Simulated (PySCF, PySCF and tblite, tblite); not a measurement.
# C5H11NSe: a path driven as rotation about a bond, and NMR exchange, part 2 of 3

PySCF and tblite. Atoms count from 0. Earlier steps stand in the parts before.

## 9. Shieldings, saddle of leg 2: PBE/pcSseg-1 in chloroform

Job settings and geometry (Å):

```
{"job": {"kind": "nmr", "xc": "PBE", "basis": "pcSseg-1", "solvent": "chloroform", "pop": false}, "charge": 0, "multiplicity": 1}
C      1.331443     1.071159     0.282193
C      0.664399    -0.265749    -0.061268
C      0.926593    -1.230666     1.088993
N     -0.762398    -0.071168    -0.356098
C     -1.065598     1.122679    -1.122380
C     -1.756251    -0.927664    -0.151328
Se    -1.861274    -2.595611     0.469791
H      2.366300     0.883145     0.555012
H      1.336771     1.768706    -0.549753
H      0.836242     1.531821     1.134013
H      1.130998    -0.663745    -0.975971
H      0.722913    -2.258168     0.811479
H      0.314758    -0.972915     1.950056
H      1.972607    -1.164370     1.376564
H     -0.976959     2.018932    -0.506649
H     -0.383441     1.202393    -1.970911
H     -2.081413     1.072443    -1.508395
H     -2.715689    -0.521222    -0.465347
```

Standard output:

```text
coarse grid: 65544 points
cycle   1  E = -2652.3746962465  dE = -4.318e-01  |g| = 9.205e-01  |ddm| = 3.847e+00
cycle   2  E = -2652.2749764121  dE =  9.972e-02  |g| = 9.201e-01  |ddm| = 1.369e+00
cycle   3  E = -2652.4086761447  dE = -1.337e-01  |g| = 5.124e-01  |ddm| = 1.196e+00
cycle   4  E = -2652.4613083720  dE = -5.263e-02  |g| = 1.847e-01  |ddm| = 6.206e-01
cycle   5  E = -2652.4696165417  dE = -8.308e-03  |g| = 4.197e-02  |ddm| = 2.418e-01
cycle   6  E = -2652.4701485146  dE = -5.320e-04  |g| = 7.402e-03  |ddm| = 6.338e-02
cycle   7  E = -2652.4701618297  dE = -1.332e-05  |g| = 3.517e-03  |ddm| = 9.929e-03
cycle   8  E = -2652.4701644008  dE = -2.571e-06  |g| = 8.506e-04  |ddm| = 3.065e-03
final grid: 139200 points
cycle   9  E = -2652.4702300830  dE =  6.100e-07  |g| = 1.887e-03  |ddm| = 3.941e-03
cycle  10  E = -2652.4702252313  dE =  4.852e-06  |g| = 4.632e-03  |ddm| = 6.515e-03
cycle  11  E = -2652.4702309404  dE = -5.709e-06  |g| = 5.313e-04  |ddm| = 4.918e-03
cycle  12  E = -2652.4702310061  dE = -6.572e-08  |g| = 1.046e-04  |ddm| = 5.515e-04
cycle  13  E = -2652.4702310089  dE = -2.723e-09  |g| = 1.412e-05  |ddm| = 1.216e-04
cycle  14  E = -2652.4702310089  dE = -3.865e-11  |g| = 2.635e-06  |ddm| = 1.349e-05
converged SCF energy = -2652.4702310089

GIAO shielding tensors (ppm)
atom      isotropic    diamagn.    paramagn.     s11        s22        s33       span
  0 C      155.698     249.860     -94.162    134.742    152.773    179.579     44.837
  1 C      121.584     245.055    -123.471    100.619    109.560    154.574     53.956
  2 C      155.800     247.173     -91.373    144.068    152.379    170.953     26.885
  3 N       59.204     329.930    -270.726    -95.500    103.910    169.200    264.700
  4 C      132.841     247.057    -114.216    102.145    121.524    174.853     72.708
  5 C      -21.369     250.506    -271.874   -171.203      5.656    101.440    272.643
  6 Se     947.459    3000.403   -2052.944     -9.228   1081.775   1769.829   1779.056
  7 H       30.524      30.528      -0.004     26.015     29.029     36.527     10.512
  8 H       29.756      31.426      -1.670     25.060     29.022     35.186     10.127
  9 H       30.303      31.693      -1.390     27.816     28.068     35.026      7.210
 10 H       27.418      31.227      -3.809     24.961     25.986     31.307      6.346
 11 H       27.091      30.021      -2.930     18.785     28.483     34.003     15.218
 12 H       30.086      30.954      -0.868     25.992     30.291     33.975      7.983
 13 H       30.491      30.133       0.358     25.454     29.836     36.183     10.729
 14 H       27.957      30.403      -2.446     23.495     27.070     33.306      9.811
 15 H       28.352      30.074      -1.722     24.578     26.521     33.957      9.379
 16 H       28.297      30.007      -1.710     24.535     27.717     32.639      8.104
 17 H       21.641      29.929      -8.288     15.232     16.921     32.770     17.538
```

It took 25 s on 1 thread of AMD EPYC 9R45, shared host; peak memory 0.88 GiB.

In short: HOMO -4.42 eV, LUMO -1.74 eV; dipole 6.80 D.

The fields below are evaluated on a grid from the run's orbitals.

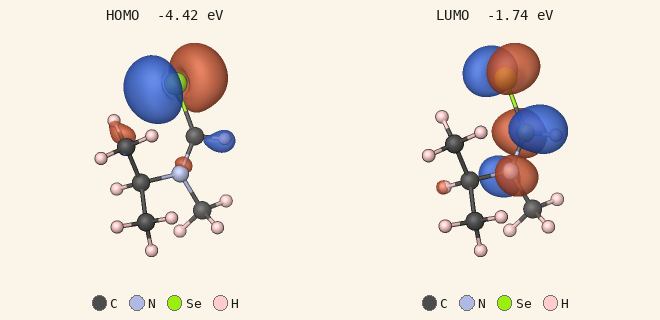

Frontier orbitals at PBE/pcSseg-1; each surface holds 70 % of the orbital's density, blue and red mark the sign.

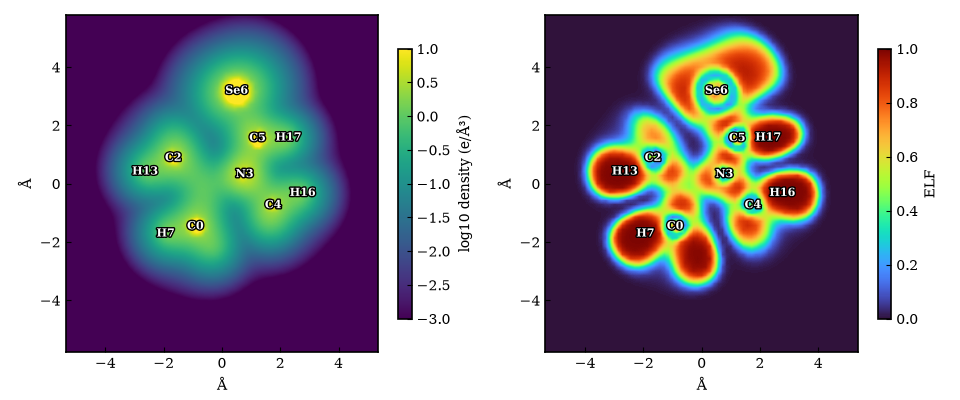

Density (left) and ELF (right) in a plane through or near 10 of the atoms.

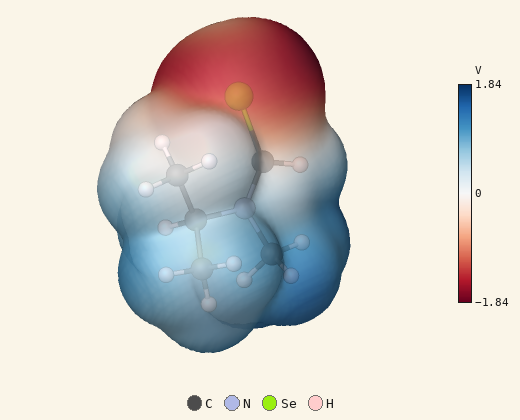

Electrostatic potential on the surface of density 0.002 e/bohr³; red is low, blue high. It runs from -1.84 V near Se6 to 1.48 V near H15.

## 10. Shieldings, end: PBE/pcSseg-1 in chloroform

Job settings and geometry (Å):

```
{"job": {"kind": "nmr", "xc": "PBE", "basis": "pcSseg-1", "solvent": "chloroform", "pop": false}, "charge": 0, "multiplicity": 1}
C      1.148846     0.940091     1.042177
C      0.687214    -0.035855    -0.036668
C      0.984593    -1.484986     0.338757
N     -0.729640     0.153298    -0.359603
C     -0.991586     0.564244    -1.719124
C     -1.737169    -0.022154     0.480427
Se    -1.762130    -0.515597     2.192755
H      2.226456     0.866935     1.158609
H      0.895246     1.961346     0.765860
H      0.683549     0.711111     1.995695
H      1.229922     0.194984    -0.960581
H      0.618136    -2.160486    -0.431427
H      0.515644    -1.744525     1.282665
H      2.057924    -1.618923     0.439482
H     -2.060491     0.683681    -1.883264
H     -0.497247     1.516683    -1.926581
H     -0.612157    -0.184900    -2.418567
H     -2.709798     0.172179     0.033820
```

Standard output:

```text
coarse grid: 65544 points
cycle   1  E = -2652.3866257895  dE = -4.342e-01  |g| = 9.221e-01  |ddm| = 3.844e+00
cycle   2  E = -2652.2979095970  dE =  8.872e-02  |g| = 9.011e-01  |ddm| = 1.310e+00
cycle   3  E = -2652.4335906345  dE = -1.357e-01  |g| = 4.577e-01  |ddm| = 1.090e+00
cycle   4  E = -2652.4725970943  dE = -3.901e-02  |g| = 1.877e-01  |ddm| = 5.512e-01
cycle   5  E = -2652.4811511711  dE = -8.554e-03  |g| = 4.262e-02  |ddm| = 2.490e-01
cycle   6  E = -2652.4817156927  dE = -5.645e-04  |g| = 8.165e-03  |ddm| = 6.648e-02
cycle   7  E = -2652.4817320064  dE = -1.631e-05  |g| = 3.321e-03  |ddm| = 1.004e-02
cycle   8  E = -2652.4817340252  dE = -2.019e-06  |g| = 1.076e-03  |ddm| = 2.760e-03
final grid: 139200 points
cycle   9  E = -2652.4816158164  dE =  9.800e-07  |g| = 2.429e-03  |ddm| = 5.645e-03
cycle  10  E = -2652.4816086633  dE =  7.153e-06  |g| = 5.721e-03  |ddm| = 6.862e-03
cycle  11  E = -2652.4816173335  dE = -8.670e-06  |g| = 4.281e-04  |ddm| = 5.015e-03
cycle  12  E = -2652.4816173694  dE = -3.588e-08  |g| = 1.471e-04  |ddm| = 5.927e-04
cycle  13  E = -2652.4816173746  dE = -5.216e-09  |g| = 1.708e-05  |ddm| = 1.507e-04
cycle  14  E = -2652.4816173747  dE = -6.048e-11  |g| = 3.511e-06  |ddm| = 1.866e-05
converged SCF energy = -2652.4816173747

GIAO shielding tensors (ppm)
atom      isotropic    diamagn.    paramagn.     s11        s22        s33       span
  0 C      166.791     247.349     -80.558    144.644    166.829    188.900     44.256
  1 C      119.267     245.906    -126.639     98.290    103.579    155.932     57.642
  2 C      166.821     247.360     -80.538    144.638    166.866    188.961     44.323
  3 N       55.404     331.052    -275.648    -95.786     86.497    175.501    271.287
  4 C      131.115     246.493    -115.379     90.013    122.784    180.547     90.534
  5 C      -16.397     251.760    -268.157   -162.083      5.586    107.306    269.389
  6 Se    1027.043    3001.050   -1974.007    161.761   1060.465   1858.903   1697.142
  7 H       30.809      29.821       0.989     26.561     28.364     37.504     10.943
  8 H       30.535      30.672      -0.137     26.682     28.221     36.702     10.020
  9 H       27.565      30.517      -2.951     19.997     29.184     33.514     13.518
 10 H       27.931      33.408      -5.477     24.474     28.018     31.302      6.828
 11 H       30.534      30.671      -0.137     26.674     28.222     36.706     10.032
 12 H       27.566      30.519      -2.953     19.999     29.184     33.516     13.517
 13 H       30.811      29.822       0.989     26.560     28.371     37.504     10.944
 14 H       28.233      29.613      -1.380     24.579     27.099     33.021      8.442
 15 H       28.078      29.746      -1.667     24.179     26.192     33.864      9.685
 16 H       28.081      29.751      -1.670     24.181     26.196     33.866      9.684
 17 H       21.929      30.410      -8.481     16.242     17.683     31.863     15.621
```

It took 20 s on 1 thread of AMD EPYC 9R45, shared host; peak memory 0.85 GiB.

This run: HOMO -4.52 eV, LUMO -1.74 eV; dipole 6.57 D.

## 11. Single-point energy, saddle of leg 1: PBE/pcSseg-1 in chloroform

Job settings and geometry (Å):

```
{"job": {"kind": "sp", "xc": "PBE", "basis": "pcSseg-1", "solvent": "chloroform", "pop": false}, "charge": 0, "multiplicity": 1}
C      1.611360     0.583437    -0.467763
C      0.606002    -0.424212     0.084400
C      0.605415    -0.439697     1.611020
N     -0.729996    -0.181077    -0.442680
C     -1.361043     1.076164    -0.123154
C     -1.355339    -1.075397    -1.191347
Se    -0.784326    -2.681012    -1.713203
H      2.616943     0.260027    -0.214387
H      1.533491     0.639986    -1.551097
H      1.457806     1.574184    -0.045860
H      0.884964    -1.421298    -0.271442
H     -0.175830    -1.099126     1.981938
H      0.457279     0.556670     2.021329
H      1.562570    -0.812199     1.964656
H     -1.474521     1.181882     0.957003
H     -0.762659     1.908463    -0.497223
H     -2.346692     1.124709    -0.581350
H     -2.345424    -0.771508    -1.520840
```

Standard output:

```text
coarse grid: 65544 points
cycle   1  E = -2652.3947883583  dE = -4.346e-01  |g| = 9.136e-01  |ddm| = 3.813e+00
cycle   2  E = -2652.3121747172  dE =  8.261e-02  |g| = 8.790e-01  |ddm| = 1.285e+00
cycle   3  E = -2652.4380005555  dE = -1.258e-01  |g| = 4.602e-01  |ddm| = 1.070e+00
cycle   4  E = -2652.4783310004  dE = -4.033e-02  |g| = 1.816e-01  |ddm| = 5.551e-01
cycle   5  E = -2652.4863023510  dE = -7.971e-03  |g| = 4.576e-02  |ddm| = 2.458e-01
cycle   6  E = -2652.4869269079  dE = -6.246e-04  |g| = 1.017e-02  |ddm| = 6.666e-02
cycle   7  E = -2652.4869461540  dE = -1.925e-05  |g| = 4.724e-03  |ddm| = 1.092e-02
cycle   8  E = -2652.4869521550  dE = -6.001e-06  |g| = 1.643e-03  |ddm| = 6.019e-03
final grid: 139200 points
cycle   9  E = -2652.4870842637  dE =  1.373e-06  |g| = 3.092e-03  |ddm| = 5.607e-03
cycle  10  E = -2652.4870760319  dE =  8.232e-06  |g| = 6.509e-03  |ddm| = 8.666e-03
cycle  11  E = -2652.4870861819  dE = -1.015e-05  |g| = 9.341e-04  |ddm| = 6.514e-03
cycle  12  E = -2652.4870863992  dE = -2.173e-07  |g| = 2.184e-04  |ddm| = 9.981e-04
cycle  13  E = -2652.4870864102  dE = -1.104e-08  |g| = 2.193e-05  |ddm| = 2.167e-04
cycle  14  E = -2652.4870864103  dE = -1.151e-10  |g| = 6.741e-06  |ddm| = 2.839e-05
converged SCF energy = -2652.4870864103
```

Run time: 12 s. Hardware: 1 thread of AMD EPYC 9R45, shared host; peak memory 0.81 GiB.

This run: HOMO -4.64 eV, LUMO -1.71 eV; dipole 6.63 D.

**Single-point energy, minimum 1: PBE/pcSseg-1 in chloroform**

Job settings and geometry (Å):

```
{"job": {"kind": "sp", "xc": "PBE", "basis": "pcSseg-1", "solvent": "chloroform", "pop": false}, "charge": 0, "multiplicity": 1}
C      1.585500     0.736451    -0.339659
C      0.631264    -0.394896     0.024675
C      0.593307    -0.644613     1.531349
N     -0.714573    -0.152769    -0.478908
C     -1.274884     1.166248    -0.315703
C     -1.430163    -1.127696    -1.015154
Se    -0.959365    -2.829395    -1.259613
H      2.599668     0.434519    -0.092931
H      1.544258     0.944377    -1.406399
H      1.360207     1.646413     0.211353
H      0.973664    -1.312224    -0.466932
H     -0.088057    -1.462699     1.753471
H      0.268407     0.242247     2.071583
H      1.584189    -0.917759     1.882068
H     -1.112594     1.518649     0.703498
H     -0.812325     1.872215    -1.009234
H     -2.345724     1.142058    -0.508492
H     -2.425119    -0.833238    -1.337956
```

Standard output:

```text
coarse grid: 65544 points
cycle   1  E = -2652.3950830277  dE = -4.332e-01  |g| = 9.141e-01  |ddm| = 3.824e+00
cycle   2  E = -2652.3141706744  dE =  8.091e-02  |g| = 8.760e-01  |ddm| = 1.277e+00
cycle   3  E = -2652.4399491473  dE = -1.258e-01  |g| = 4.530e-01  |ddm| = 1.055e+00
cycle   4  E = -2652.4786366607  dE = -3.869e-02  |g| = 1.812e-01  |ddm| = 5.455e-01
cycle   5  E = -2652.4865556097  dE = -7.919e-03  |g| = 4.525e-02  |ddm| = 2.451e-01
cycle   6  E = -2652.4871736165  dE = -6.180e-04  |g| = 9.356e-03  |ddm| = 6.673e-02
cycle   7  E = -2652.4871896706  dE = -1.605e-05  |g| = 4.544e-03  |ddm| = 1.032e-02
cycle   8  E = -2652.4871950502  dE = -5.380e-06  |g| = 1.650e-03  |ddm| = 5.699e-03
final grid: 139200 points
cycle   9  E = -2652.4872115754  dE =  1.686e-06  |g| = 3.251e-03  |ddm| = 5.513e-03
cycle  10  E = -2652.4872015928  dE =  9.983e-06  |g| = 7.069e-03  |ddm| = 9.315e-03
cycle  11  E = -2652.4872138052  dE = -1.221e-05  |g| = 8.960e-04  |ddm| = 6.964e-03
cycle  12  E = -2652.4872139992  dE = -1.940e-07  |g| = 2.226e-04  |ddm| = 9.550e-04
cycle  13  E = -2652.4872140108  dE = -1.166e-08  |g| = 2.142e-05  |ddm| = 2.252e-04
cycle  14  E = -2652.4872140110  dE = -1.246e-10  |g| = 5.422e-06  |ddm| = 2.849e-05
converged SCF energy = -2652.4872140110
```

Run time: 12 s. Hardware: 1 thread of AMD EPYC 9R45, shared host; peak memory 0.81 GiB.

This run: HOMO -4.63 eV, LUMO -1.72 eV; dipole 6.62 D.

## 12. Kinetics and line shapes

Job settings and geometry (Å):

```
{"job": {"smiles": "CC(C)N(C)C=[Se]", "charge": 0, "mult": 1, "motion": "rotation", "what": "single bond", "atoms": [1, 3], "drives": [{"terms": [["t", [0, 1, 3, 4], 0.16666666666666666], ["t", [0, 1, 3, 5], 0.16666666666666666], ["t", [2, 1, 3, 4], 0.16666666666666666], ["t", [2, 1, 3, 5], 0.16666666666666666], ["t", [10, 1, 3, 4], 0.16666666666666666], ["t", [10, 1, 3, 5], 0.16666666666666666]], "by": 120, "n": 8}], "study": "path", "level": {"kind": "nmr", "xc": "PBE", "basis": "pcSseg-1", "solvent": "chloroform"}, "fields": [250, 300, 500], "first": 3, "seed": 645, "kind": "path"}, "charge": 0, "multiplicity": 1}
C      1.617297     0.408912    -0.582660
C      0.578721    -0.451407     0.134929
C      0.627716    -0.255882     1.645803
N     -0.750155    -0.190357    -0.402949
C     -1.452241     0.981664     0.059347
C     -1.275525    -0.966833    -1.336398
Se    -0.562951    -2.417860    -2.087407
H      2.612970     0.138997    -0.243354
H      1.561567     0.238888    -1.655329
H      1.460651     1.467154    -0.383999
H      0.790065    -1.503070    -0.088197
H     -0.162574    -0.823198     2.132118
H      0.535556     0.792631     1.918974
H      1.582365    -0.618904     2.016706
H     -1.809189     0.841623     1.082215
H     -0.791011     1.848640     0.034020
H     -2.308721     1.179103    -0.582351
H     -2.263299    -0.663782    -1.673124
```

Standard output:

```text
stationary points (kcal/mol above the start)
  n  kind          group   xTB      DFT    lowest mode
  0  minimum      C1       0.00     0.00      37.3
  1  saddle       Cs       0.18     0.19     -53.3
  2  intermediate C1       0.00     0.01      37.8
  3  saddle       C1       8.36    10.65     -60.6
  4  minimum      Cs       2.25     3.32      65.8

GFN2-xTB energies: T/K, barrier G, reaction G (kcal/mol), k forward, k back (1/s)
 150.00     8.95     2.19      0.287        889
 200.00     9.13     2.19        444   2.18e+05
 250.00     9.32     2.18   3.69e+04   5.94e+06
 298.15     9.52     2.17   6.49e+05   5.06e+07
 350.00     9.75     2.16   5.94e+06   2.65e+08
 400.00     9.98     2.15   2.94e+07   8.75e+08
 500.00    10.45     2.12   2.81e+08   4.74e+09

PBE/pcSseg-1 + D3(BJ), IEF-PCM chloroform energies: T/K, barrier G, reaction G (kcal/mol), k forward, k back (1/s)
 150.00    11.24     3.27   0.000133       15.2
 200.00    11.42     3.26        1.4   1.03e+04
 250.00    11.61     3.26        368   5.16e+05
 298.15    11.81     3.25   1.36e+04   6.53e+06
 350.00    12.04     3.23   2.21e+05   4.63e+07
 400.00    12.27     3.22   1.65e+06    1.9e+08
 500.00    12.74     3.19   2.81e+07    1.4e+09
```

Barriers by level (kcal/mol; entropies in cal/(mol K)). Zero-point and thermal terms come from xTB in every row. ΔG‡ leaves symmetry out; the rate counts one path and all 2 saddles; effective ΔG‡, where given, is the barrier that would give that rate by Eyring's equation alone:

| level | ΔE‡ | with zero-point | ΔH‡ | ΔS‡ | ΔG‡ (298 K) | ΔE of reaction | k at 298 K (1/s) | effective ΔG‡ |
| --- | --- | --- | --- | --- | --- | --- | --- | --- |
| GFN2-xTB | 8.36 | 8.63 | 7.91 | -5.4 | 9.52 | 2.25 | 6.5e+05 | 9.52 |
| PBE/pcSseg-1 + D3(BJ), IEF-PCM chloroform | 10.65 | 10.92 | 10.20 | -5.4 | 11.81 | 3.32 | 1.4e+04 | 11.81 |

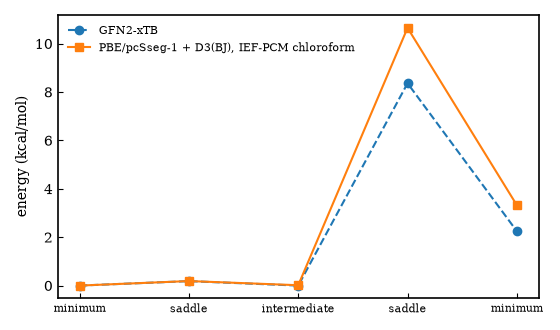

The xTB stationary points, at both levels.

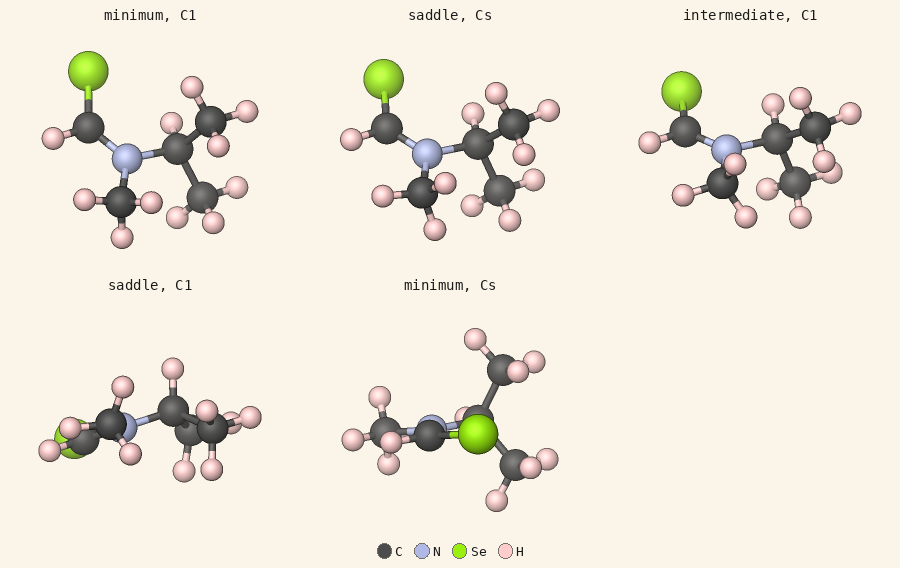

The stationary points in order.

Sites that the driver pairs across this motion, and where their lines would merge (no couplings; faster rotations, inversion at nitrogen or exchange between molecules can average them sooner):

```
nucleus                                                       sites: shielding (ppm)  proton frequency (MHz)  spread (Hz)  coalescence (K)  lines at 298 K
   77Se                                                   Se6: 1138; Se6 (end): 1027                     500        10630        not given               –
    13C                                                   C1: 130.1; C1 (end): 119.3                     500         1361        not given               –
    13C                                                   C4: 141.8; C4 (end): 131.1                     500         1341        not given               –
     1H                                                 H10: 25.68; H10 (end): 27.93                     500         1125        not given               –
    13C                                    C0: 164.6; C2: 161.7; C0, C2 (end): 166.8                     500          646        not given               –
     1H  H7, H8, H9: 30.44; H11, H12, H13: 30.29; H7, H8, H9 and 3 more (end): 29.64                     500          403        not given               –
    13C                                                   C5: -14.8; C5 (end): -16.4                     500          200        not given               –
    15N                                                     N3: 52.2; N3 (end): 55.4                     500          162        not given               –
```

A dash: the driver gave no coalescence for this row (it judged the minor form too scarce).

Rows that set an atom against itself at the end compare its shielding in the two forms.

[end of part 2 of 3]
